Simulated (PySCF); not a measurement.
C3H5O2Si (SMILES O=C1OCC[SiH]1) (doublet)

```xyz
11

O     2.7915   -0.3778    0.4527
C     1.6242   -0.2038    0.2109
O     0.7904   -1.2450    0.0073
C    -0.6042   -0.9581   -0.0225
C    -0.9304    0.4735   -0.4599
Si    0.6817    1.4227   -0.0685
H    -0.9914   -1.1417    0.9878
H    -1.0386   -1.7029   -0.6935
H    -1.1755    0.4940   -1.5218
H    -1.8044    0.8360    0.0768
H     0.6621    2.4056    1.0048
```

Geometry: GFN2-xTB.

Level of theory: PySCF, UKS B3LYP, pcH-1 on C H O Si, non-relativistic, mean-field spin-orbit, GIAO.

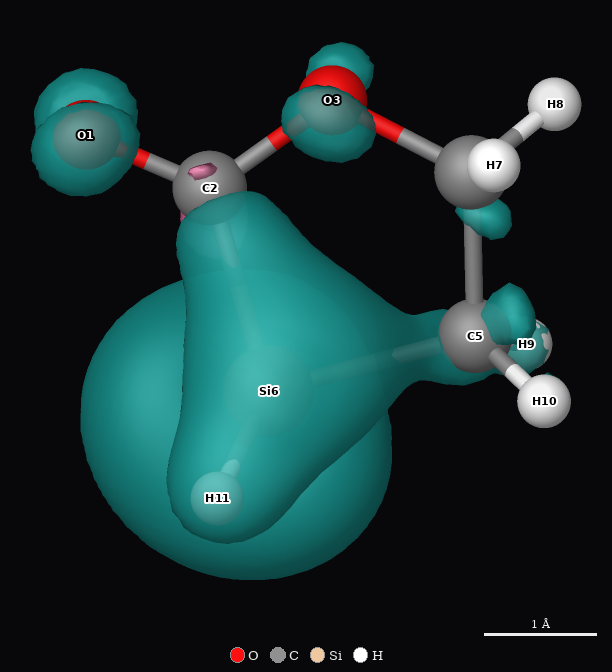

Figure 1. Isosurfaces of the spin density (α minus β) at +0.015 (teal) and −0.015 e/Å³ (pink), seen across its widest extent.

> Where is the unpaired spin?

The unpaired spin (1 electron) lies mostly on Si6 (about 0.8), in electrons by Hirshfeld's partition.

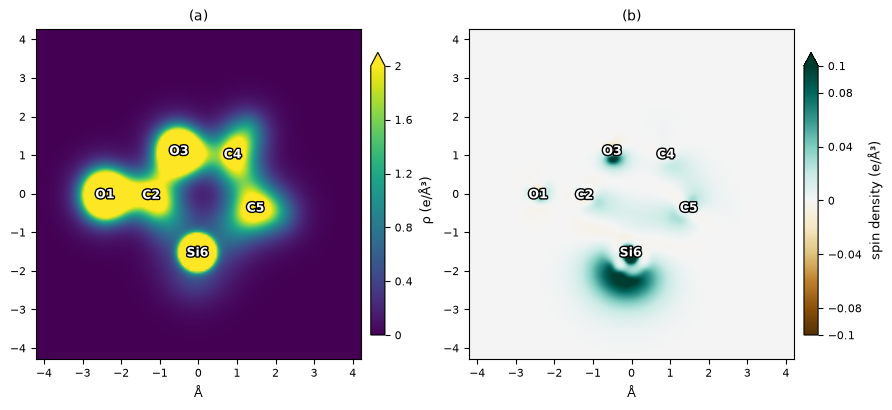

Figure 2. (a) electron density; (b) spin density (α minus β) on the plane of atoms O1, C2 and Si6.

> What do the fields say about this system?

- The section cuts through O, C and Si sites.
- C–O (1.20 Å): ρ at the midpoint is about 3.3 e/Å³.
- C–C (1.53 Å): the density is about 1.6 e/Å³ at the midpoint.
- C–Si (1.90 Å): ρ at the midpoint is about 0.94 e/Å³.
- C–O (1.35 Å): the density is about 2.4 e/Å³ at the midpoint, with its minimum of 2 e/Å³ about 0.5 Å from C.

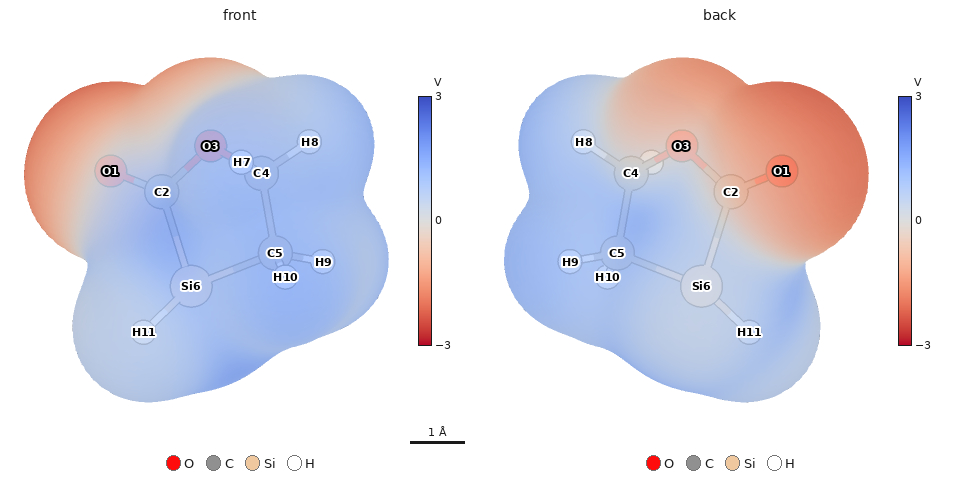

Figure 3. The molecular electrostatic potential painted on the density surface at 0.002 e/bohr³, seen from the front and from behind; red is negative and blue positive.

> Where is the surface potential most negative and most positive?

The most negative region (about −2.0 V) lies over O1, the most positive (about +1.4 V) over Si6. O1 is a likely acceptor of a hydrogen bond.

Time and hardware: the PySCF run behind this (11 atoms in its input) needed 43 s of wall time on one thread of Arm Neoverse V1, with a peak memory of 0.72 GiB. The host was shared with other jobs.
